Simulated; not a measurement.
# Ab initio dynamics of molten SrBr2 (117 atoms), part 2 of 5

Aim: follow SrBr2 (117 atoms) in the fluid state with forces from DFT, and read its local order and motion.

Kohn-Sham DFT, PBE+D3(BJ), PAW (set soft_2), plane waves.

The cell: 39 Sr and 78 Br. The Brillouin zone is sampled at Γ only, in a cell whose shortest periodic width is 16 Å.

So far. Step 3 (Melting at 1420 K): Over the second half of 900 fs the temperature averages 1469 K with swings of 103 K r.m.s. From first frame to last Sr has the largest mean square displacement, 2.4 Å² at the end; the farthest move is 3.55 Å. By the end of the lags followed (0.45 ps), the least mobile element has a mean square displacement of 1.2 Å², too little over such short lags to show that the memory of the start is lost. The run spans 0.90 ps, too short for its means to be equilibrium values.

## 4. Brought to 950 K

A Langevin thermostat brings the cell to the temperature of interest.

File input.yaml:

```yaml
crystal:
  lattice:
    - [16.3262, 0.0, 0.0]
    - [0.0, 16.3262, 0.0]
    - [0.0, 0.0, 16.3262]
  atoms:
    - { symbol: Sr, position: [0.95388, 0.06691, 0.64596] }
    - { symbol: Sr, position: [0.28867, 0.67431, 0.98512] }
    - { symbol: Sr, position: [0.06872, 0.81409, 0.77955] }
    - { symbol: Sr, position: [0.83045, 0.26264, 0.08412] }
    - { symbol: Sr, position: [0.97901, 0.66348, 0.12852] }
    - { symbol: Sr, position: [0.74451, 0.22804, 0.6742] }
    - { symbol: Sr, position: [0.5975, 0.65705, 0.5971] }
    - { symbol: Sr, position: [0.55977, 0.96263, 0.62044] }
    - { symbol: Sr, position: [0.35148, 0.04186, 0.34711] }
    - { symbol: Sr, position: [0.20349, 0.27003, 0.48585] }
    - { symbol: Sr, position: [0.72124, 0.79011, 0.84452] }
    - { symbol: Sr, position: [0.82116, 0.14173, 0.35519] }
    - { symbol: Sr, position: [0.51282, 0.1887, 0.55329] }
    - { symbol: Sr, position: [0.08911, 0.35107, 0.08657] }
    - { symbol: Sr, position: [0.26073, 0.51534, 0.20519] }
    - { symbol: Sr, position: [0.87261, 0.6606, 0.66976] }
    - { symbol: Sr, position: [0.54838, 0.25335, 0.18508] }
    - { symbol: Sr, position: [0.86345, 0.0638, 0.94271] }
    - { symbol: Sr, position: [0.96269, 0.34464, 0.63243] }
    - { symbol: Sr, position: [0.73953, 0.92987, 0.10118] }
    - { symbol: Sr, position: [0.15803, 0.88469, 0.0472] }
    - { symbol: Sr, position: [0.11339, 0.09142, 0.22925] }
    - { symbol: Sr, position: [0.17099, 0.51938, 0.63637] }
    - { symbol: Sr, position: [0.74906, 0.78123, 0.3634] }
    - { symbol: Sr, position: [0.96039, 0.43012, 0.31894] }
    - { symbol: Sr, position: [0.51722, 0.05878, 0.02197] }
    - { symbol: Sr, position: [0.99098, 0.70398, 0.37048] }
    - { symbol: Sr, position: [0.31821, 0.72766, 0.43942] }
    - { symbol: Sr, position: [0.44785, 0.83377, 0.16653] }
    - { symbol: Sr, position: [0.36492, 0.7222, 0.74217] }
    - { symbol: Sr, position: [0.84097, 0.40727, 0.88299] }
    - { symbol: Sr, position: [0.42492, 0.26046, 0.86701] }
    - { symbol: Sr, position: [0.68523, 0.60161, 0.12474] }
    - { symbol: Sr, position: [0.12548, 0.95133, 0.43939] }
    - { symbol: Sr, position: [0.12824, 0.17632, 0.93549] }
    - { symbol: Sr, position: [0.67201, 0.45749, 0.37889] }
    - { symbol: Sr, position: [0.51255, 0.54257, 0.96399] }
    - { symbol: Sr, position: [0.2595, 0.07196, 0.70607] }
    - { symbol: Sr, position: [0.43861, 0.44116, 0.4226] }
    - { symbol: Br, position: [0.82321, 0.08001, 0.15485] }
    - { symbol: Br, position: [0.61653, 0.61925, 0.29099] }
    - { symbol: Br, position: [0.82691, 0.36806, 0.39705] }
    - { symbol: Br, position: [0.31905, 0.19011, 0.57827] }
    - { symbol: Br, position: [0.13945, 0.36812, 0.70135] }
    - { symbol: Br, position: [0.01745, 0.77375, 0.99578] }
    - { symbol: Br, position: [0.47672, 0.64822, 0.10982] }
    - { symbol: Br, position: [0.25483, 0.67524, 0.61818] }
    - { symbol: Br, position: [0.94141, 0.25787, 0.95317] }
    - { symbol: Br, position: [0.45761, 0.29218, 0.0499] }
    - { symbol: Br, position: [0.10555, 0.14205, 0.60867] }
    - { symbol: Br, position: [0.53563, 0.71757, 0.75144] }
    - { symbol: Br, position: [0.77707, 0.4074, 0.6854] }
    - { symbol: Br, position: [0.57613, 0.46399, 0.54211] }
    - { symbol: Br, position: [0.74593, 0.2178, 0.8653] }
    - { symbol: Br, position: [0.10056, 0.9986, 0.85293] }
    - { symbol: Br, position: [0.25951, 0.47806, 0.47542] }
    - { symbol: Br, position: [0.15879, 0.36578, 0.2603] }
    - { symbol: Br, position: [0.044, 0.05821, 0.03958] }
    - { symbol: Br, position: [0.79102, 0.60982, 0.49289] }
    - { symbol: Br, position: [0.96297, 0.47368, 0.77522] }
    - { symbol: Br, position: [0.24275, 0.24158, 0.80527] }
    - { symbol: Br, position: [0.33466, 0.84467, 0.02516] }
    - { symbol: Br, position: [0.25486, 0.69817, 0.17029] }
    - { symbol: Br, position: [0.73277, 0.27403, 0.26025] }
    - { symbol: Br, position: [0.48197, 0.05374, 0.20938] }
    - { symbol: Br, position: [0.64955, 0.03522, 0.92261] }
    - { symbol: Br, position: [0.96221, 0.20827, 0.75788] }
    - { symbol: Br, position: [0.64523, 0.87419, 0.22449] }
    - { symbol: Br, position: [0.09859, 0.58643, 0.2735] }
    - { symbol: Br, position: [0.33337, 0.27799, 0.35407] }
    - { symbol: Br, position: [0.61669, 0.90344, 0.75887] }
    - { symbol: Br, position: [0.10857, 0.54268, 0.0469] }
    - { symbol: Br, position: [0.38562, 0.60186, 0.8451] }
    - { symbol: Br, position: [0.9179, 0.81561, 0.49313] }
    - { symbol: Br, position: [0.56604, 0.43153, 0.85446] }
    - { symbol: Br, position: [0.10166, 0.35058, 0.91737] }
    - { symbol: Br, position: [0.52992, 0.87683, 0.98631] }
    - { symbol: Br, position: [0.714, 0.64166, 0.74745] }
    [... 33 atom lines left out ...]
    - { symbol: Br, position: [0.05442, 0.65411, 0.67738] }
    - { symbol: Br, position: [0.6541, 0.40747, 0.10271] }
    - { symbol: Br, position: [0.16526, 0.76892, 0.39308] }
    - { symbol: Br, position: [0.41425, 0.83679, 0.57396] }
    - { symbol: Br, position: [0.99294, 0.56783, 0.46112] }
    - { symbol: Br, position: [0.62742, 0.8214, 0.47835] }
kpoints:
  mp_grid: { grid: [1, 1, 1] }
hamiltonian:
  xc: pbe
  dispersion: d3bj
scf:
  occupations: { method: fermi_dirac, width: 0.082 }
output:
  forces: true
md:
  timestep: 3
  n_steps: 310
  ensemble: nvt_langevin
  temperature: 950
  initial_velocities: maxwell_boltzmann
  seed: 7992
```

Launch:

```bash
$ dft run input.yaml --threads 32 --pin off --max-ram 143360MiB --backend cuda --events-out ev --progress --plain --runs-dir out
```

Numbers of over 12 decimals in the logs are rounded to 6 here.

The program printed:

```text
[...]
Crystal: 117 atoms, lattice volume = 4351.664 Å³
Basis set: ecut = 420 eV, 84967 PW (Γ), exchange–correlation on 240×240×240 points (8 copies of the dense FFT grid, shifted against one another)
Bands: 585, of which v1, the nominal top of the filled ones, is band 468 counted from 1 (467 counted from 0)
Symmetry: 1 space group operations
k-points: 1
[...]
SCF iter   1: F=—  HF=-355555.269679 eV  |F-HF|=—  |Δ(HF+E_count)|=         —  Δρ=9.76e-4  dr2=1.52e-1  ethr=1.77e-3  ⟨swp⟩=11.0  Hψ=3933  notcnv=0  defer=16
[...]
SCF iter   2: F=—  HF=-355555.256723 eV  |F-HF|=—  |Δ(HF+E_count)|=   1.30e-2  Δρ=5.01e-4  dr2=3.37e-2  ethr=1.62e-5  ⟨swp⟩=2.0  Hψ=907  notcnv=0  defer=17
[...]
SCF iter   8: F=-355555.248944 eV  HF=-355555.248944 eV  |F-HF|=1.05e-8  |Δ(HF+E_count)|=   1.09e-7  Δρ=3.68e-7  dr2=1.29e-8  ethr=1.07e-11  ⟨swp⟩=4.0  Hψ=1759  notcnv=0
SCF 1 converged in 8 iterations: F = -355555.248944 eV  dr2 = 1.29e-8
[...]
md step     0: t =     0.00 fs  T =   941.9 K  F+E_penalty+E_count = -355555.24894439 eV  E_kin = 14.244452 eV  (8 SCF iters)
[... from here on, the SCF cycles and remarks between the steps are left out ...]
md step     1: t =     3.00 fs  T =   951.3 K  F+E_penalty+E_count = -355555.30360193 eV  E_kin = 14.386522 eV  (7 SCF iters)
md step    24: t =    72.00 fs  T =   973.0 K  F+E_penalty+E_count = -355558.54952818 eV  E_kin = 14.715160 eV  (5 SCF iters)
md step    48: t =   144.00 fs  T =  1029.7 K  F+E_penalty+E_count = -355559.75652043 eV  E_kin = 15.572314 eV  (5 SCF iters)
md step    72: t =   216.00 fs  T =  1011.6 K  F+E_penalty+E_count = -355561.59026583 eV  E_kin = 15.299247 eV  (5 SCF iters)
md step    96: t =   288.00 fs  T =  1097.5 K  F+E_penalty+E_count = -355562.23073114 eV  E_kin = 16.598384 eV  (5 SCF iters)
md step   120: t =   360.00 fs  T =   949.7 K  F+E_penalty+E_count = -355562.12599090 eV  E_kin = 14.362812 eV  (7 SCF iters)
md step   144: t =   432.00 fs  T =  1001.9 K  F+E_penalty+E_count = -355562.65982998 eV  E_kin = 15.152778 eV  (5 SCF iters)
md step   168: t =   504.00 fs  T =  1000.5 K  F+E_penalty+E_count = -355562.75501040 eV  E_kin = 15.131432 eV  (5 SCF iters)
md step   192: t =   576.00 fs  T =   912.1 K  F+E_penalty+E_count = -355562.94562423 eV  E_kin = 13.794531 eV  (5 SCF iters)
md step   216: t =   648.00 fs  T =   987.9 K  F+E_penalty+E_count = -355564.92400826 eV  E_kin = 14.939896 eV  (5 SCF iters)
md step   240: t =   720.00 fs  T =   869.5 K  F+E_penalty+E_count = -355564.05209154 eV  E_kin = 13.150362 eV  (7 SCF iters)
md step   264: t =   792.00 fs  T =   829.3 K  F+E_penalty+E_count = -355564.99109636 eV  E_kin = 12.541774 eV  (5 SCF iters)
md step   288: t =   864.00 fs  T =   962.8 K  F+E_penalty+E_count = -355564.89062027 eV  E_kin = 14.561484 eV  (5 SCF iters)
md step   300: t =   900.00 fs  T =   969.2 K  F+E_penalty+E_count = -355563.13966930 eV  E_kin = 14.657098 eV  (6 SCF iters)
md step   304: t =   912.00 fs  T =   965.9 K  F+E_penalty+E_count = -355563.15632333 eV  E_kin = 14.607527 eV  (5 SCF iters)
md step   308: t =   924.00 fs  T =  1010.8 K  F+E_penalty+E_count = -355563.74101724 eV  E_kin = 15.287449 eV  (5 SCF iters)
md step   309: t =   927.00 fs  T =  1030.9 K  F+E_penalty+E_count = -355563.90136698 eV  E_kin = 15.591346 eV  (5 SCF iters)
md step   310: t =   930.00 fs  T =  1009.1 K  F+E_penalty+E_count = -355564.02618363 eV  E_kin = 15.261383 eV  (6 SCF iters)
SCF converged after 6 iterations
Free energy (F): -355564.026184 eV
[...]
Internal energy: -355564.026183 eV  (E = F + TS)
E sigma→0 (E₀):  -355564.026183 eV
Entropy (-TS):   -0.000000 eV (-0.000 meV/atom)
Fermi energy:    4.435295 eV
[...]
--- Forces (eV/Å), atoms counted from 1 ---
[... 117 lines of forces left out ...]
  max |Σ_I F_I| component: 9.26e-5 eV/Å
--- MD trajectory: 310 steps, t = 0.0 → 930.0 fs ---
[...]
```

The job ended after 2.9 min (1 × NVIDIA GB200 with 32 threads of Arm Neoverse V2, shared host; peak memory 1.7 GiB; 13 min of CPU time).

That memory is the host's.

The trajectory, sampled:

```
time (fs)  T (K)  potential (meV/atom)
      0.0    942                   0.0
     60.0   1014                 -27.4
    132.0   1009                 -35.5
    186.0   1012                 -49.0
    240.0    963                 -51.1
    312.0   1014                 -64.3
    372.0    884                 -57.2
    432.0   1002                 -63.3
    504.0   1001                 -64.2
    558.0    851                 -62.1
    612.0    855                 -70.7
    684.0   1005                 -80.5
    744.0    875                 -81.7
    804.0    787                 -79.6
    876.0    925                 -78.5
    930.0   1009                 -75.0
```

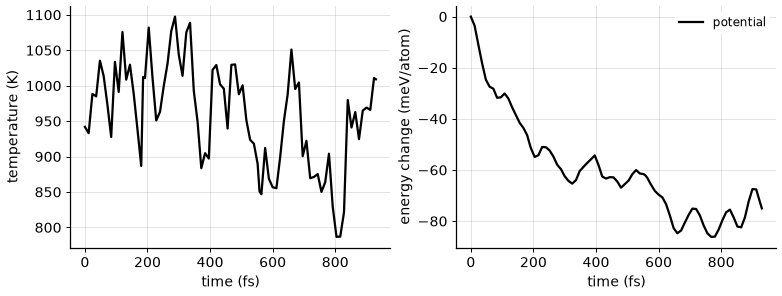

Temperature and energies against time.

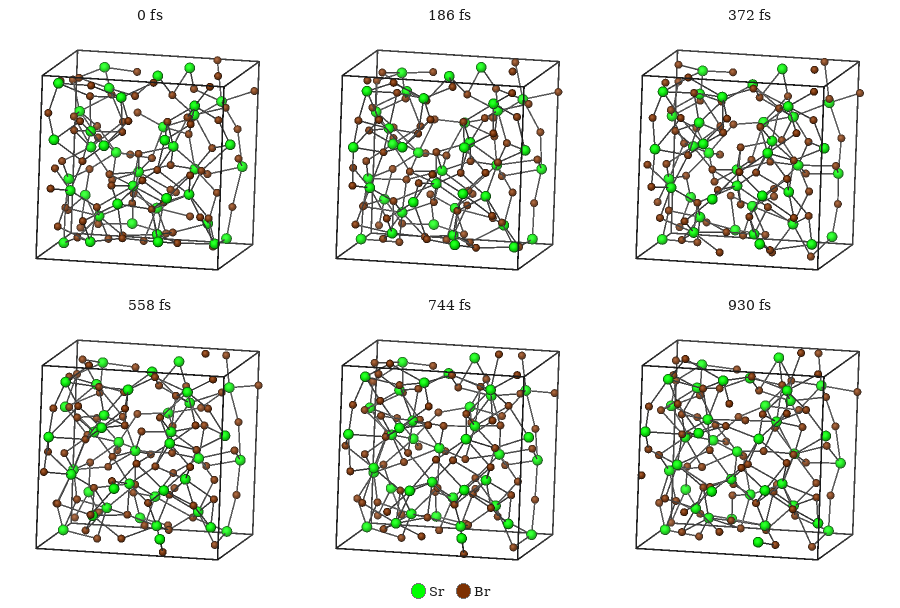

6 frames of the run. Bonds to atoms that aren't drawn are left out.

Mean square displacement from the first frame to the last: Sr 1.1 Å², Br 1.3 Å².

Table of mean square displacement by time lag:

```
time lag (fs)  Br (Å²)  Sr (Å²)
            3   2.6e-4   2.5e-4
           60   0.0809   0.0740
           99    0.175    0.153
          156    0.306    0.248
          213    0.413    0.318
          252    0.480    0.364
          309    0.572    0.435
          366    0.656    0.506
          405    0.712    0.555
          465    0.807    0.635
```

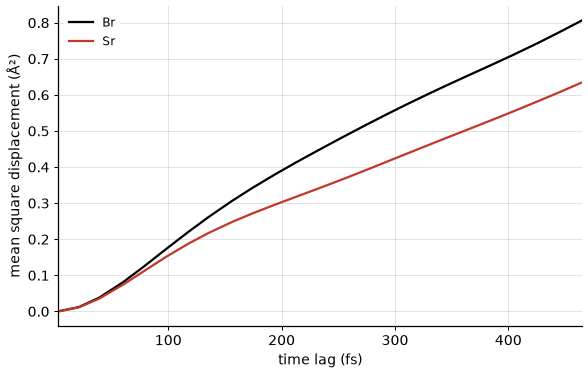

Mean square displacement against time lag.

Over the second half of 930 fs the temperature averages 923 K with swings of 70 K r.m.s. From first frame to last Br has the largest mean square displacement, 1.3 Å² at the end; the farthest move is 2.53 Å. The run spans 0.93 ps, too short for its means to be equilibrium values.

(Continued in part 3 of 5.)

[Logs are printed without paths, hosts, clocks, repeated set-up lines and the standing remarks that a program may print on its own settings, such as how far it seeks lower states.]

[Hosts, paths, dates, database ids (printed as entryN), source tags and the programs' standing remarks are cut or masked in the printed files.]
